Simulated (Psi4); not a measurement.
# SiH2SF (SMILES F[SiH]S): CASSCF(7,8)/cc-pVDZ (density fitting, density fitting for correlation, nat orbs yes, sweep point 5)

Aim: the energy change on altering one bond length of SiH2SF at CASSCF(7,8)/cc-pVDZ (density fitting, density fitting for correlation, nat orbs yes, sweep point 5), from 2 runs. 

The results are computed with Psi4 1.11.

## Step 1: The system as given

SiH2SF: 5 atoms, total charge 0, spin state doublet. SMILES: `F[SiH]S`. Geometry: relaxed at PBE0-D4/def2-TZVP. This is one conformer, not always the lowest.

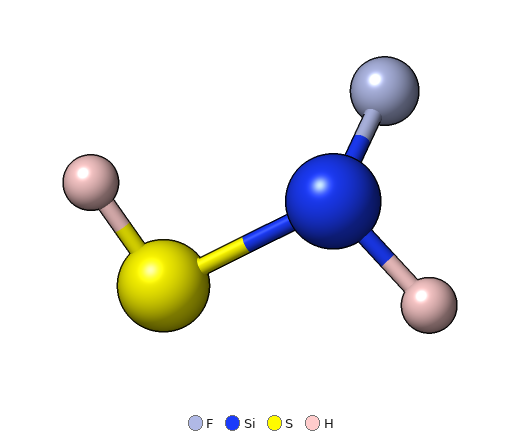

Viewed from a chosen angle; fluorine light blue, silicon blue, sulfur yellow, hydrogen pink.

## Step 2: A single-point energy at CASSCF(7,8)/cc-pVDZ (density fitting, density fitting for correlation, nat orbs yes, sweep point 5)

File fh2ssi.inp:

```
memory 1600 mb

molecule {
  0 2
  F     -1.242300    -0.527200     1.134200
  Si    -0.629400    -0.168000    -0.303300
  S      1.400700     0.438500    -0.191800
  H     -0.621800    -1.416500    -1.115500
  H      1.142700     1.599500     0.435000
  symmetry c1
}

set {
  basis               cc-pVDZ
  reference           rohf
  puream              true
  scf_type            df
  restricted_docc     [17]
  active              [8]
  mcscf_type          df
  mcscf_maxiter       80
  mcscf_r_convergence 0.0001
  mcscf_e_convergence 1e-06
  nat_orbs            true
  maxiter             100
}

energy("casscf")
print_variables()
```

Started as:

```
psi4 -i fh2ssi.inp -o fh2ssi.out -n 1
```

fh2ssi.out:

```text
[...]
  Running in c1 symmetry.
[...]
  Nuclear repulsion =  142.484404698713689
[...]
  Multiplicity = 2
[...]
  Nalpha       = 21
  Nbeta        = 20
[...]
    Number of basis functions: 60
[...]
   @DF-ROHF iter   1:  -787.04922683924542   -5.62730e-01   3.95157e-03 DIIS
[...]
   @DF-ROHF iter  12:  -787.10987111291024   -1.25056e-12   2.61322e-09 DIIS
[...]
    Orbital Energies [Eh]
    ---------------------
    Doubly Occupied:
       1A    -91.965381     2A    -68.862706     3A    -26.292888
       4A     -8.970797     5A     -6.652413     6A     -6.651332
       7A     -6.649262     8A     -6.204521     9A     -4.311259
      10A     -4.309660    11A     -4.308843    12A     -1.592719
      13A     -0.988363    14A     -0.754769    15A     -0.668365
      16A     -0.663474    17A     -0.618041    18A     -0.532194
      19A     -0.471003    20A     -0.403493
    Singly Occupied:
      21A     -0.152651
[...]
Warning: iopen=0,opentype!=closed. Making iopen=1
[...]
   @DF-MCSCF Final Energy: -787.175914861797651
[...]
   ==> Energetics <==
    SCF energy =         -787.109871112910241
    Total MCSCF energy = -787.175914861797651
[...]
 Multipole Moments:
 ------------------------------------------------------------------------------------
     Multipole            Electronic (a.u.)      Nuclear  (a.u.)        Total (a.u.)
 ------------------------------------------------------------------------------------
 L = 1.  Multiply by 2.5417464519 to convert [e a0] to [Debye]
 Dipole X            :         -1.6891599            1.6339078           -0.0552521
 Dipole Y            :         -0.2247129            0.6829969            0.4582840
 Dipole Z            :          1.4150551           -1.7951422           -0.3800871
 Magnitude           :                                                    0.5979492
[...]
```

Wall time 20 s (1 thread of Intel Xeon Platinum 8259CL at 2.50GHz (Skylake/Cascade Lake), shared host); peak memory 0.26 GiB.

## Step 3: The distorted shape, same level

File job.inp:

```
memory 1.6 GB

molecule system {
  0 2
  F     -1.648290    -0.648491     1.111902
  Si    -1.035390    -0.289291    -0.325598
  S      1.400700     0.438500    -0.191800
  H     -1.027790    -1.537791    -1.137798
  H      1.142700     1.599500     0.435000
  symmetry c1
}

set basis cc-pVDZ
set reference rohf
set puream true
set scf_type df
set restricted_docc [17]
set active [8]
set mcscf_type df
set mcscf_maxiter 80
set mcscf_r_convergence 0.0001
set mcscf_e_convergence 1e-06
set nat_orbs true
set maxiter 100

E, wfn = energy("casscf", return_wfn=True)
```

Started as:

```
psi4 -n 1 job.inp job.out
```

job.out:

```text
[...]
  Running in c1 symmetry.
[...]
  Nuclear repulsion =  129.663328185989968
[...]
  Multiplicity = 2
[...]
  Nalpha       = 21
  Nbeta        = 20
[...]
    Number of basis functions: 60
[...]
   @DF-ROHF iter   1:  -787.01078844438268   -8.67060e-01   4.20214e-03 DIIS
[...]
   @DF-ROHF iter  12:  -787.08186863312471   -1.73941e-11   9.88603e-09 DIIS
[...]
    Orbital Energies [Eh]
    ---------------------
    Doubly Occupied:
       1A    -91.958387     2A    -68.897595     3A    -26.314104
       4A     -8.957512     5A     -6.639173     6A     -6.637919
       7A     -6.635864     8A     -6.234338     9A     -4.340867
      10A     -4.338915    11A     -4.338362    12A     -1.611793
      13A     -0.935437    14A     -0.772583    15A     -0.685829
      16A     -0.679238    17A     -0.610051    18A     -0.521315
      19A     -0.424434    20A     -0.371471
    Singly Occupied:
      21A     -0.179130
[...]
Warning: iopen=0,opentype!=closed. Making iopen=1
[...]
   @DF-MCSCF Final Energy: -787.146495470332070
[...]
   ==> Energetics <==
    SCF energy =         -787.081868633124714
    Total MCSCF energy = -787.146495470332070
[...]
 Multipole Moments:
 ------------------------------------------------------------------------------------
     Multipole            Electronic (a.u.)      Nuclear  (a.u.)        Total (a.u.)
 ------------------------------------------------------------------------------------
 L = 1.  Multiply by 2.5417464519 to convert [e a0] to [Debye]
 Dipole X            :         -2.4734593            1.8631914           -0.6102678
 Dipole Y            :         -0.5212205            0.7514963            0.2302758
 Dipole Z            :          1.3316714           -1.7825494           -0.4508779
 Magnitude           :                                                    0.7929342
[...]
```

It took 16 s on 1 thread of Intel Xeon Platinum 8259CL at 2.50GHz (Skylake/Cascade Lake), shared host; peak memory 0.26 GiB.

## Step 4: What came out

At CASSCF(7,8)/cc-pVDZ (density fitting, density fitting for correlation, nat orbs yes, sweep point 5):

| quantity | value |
| --- | --- |
| first shape: total energy | -787.17591 Eh |
| first shape: dipole moment (correlated density) | 1.52 D |
| distorted shape: total energy | -787.14650 Eh |
| distorted shape: dipole moment (correlated density) | 2.02 D |
| energy change with the Si2–S3 bond stretched from 2.122 to 2.546 Å | 0.801 eV |

In words: With the Si2–S3 bond stretched from 2.122 to 2.546 Å the energy rises by 0.80 eV (77.2 kJ/mol). The first shape isn't relaxed at this level, so the change isn't measured from a minimum.
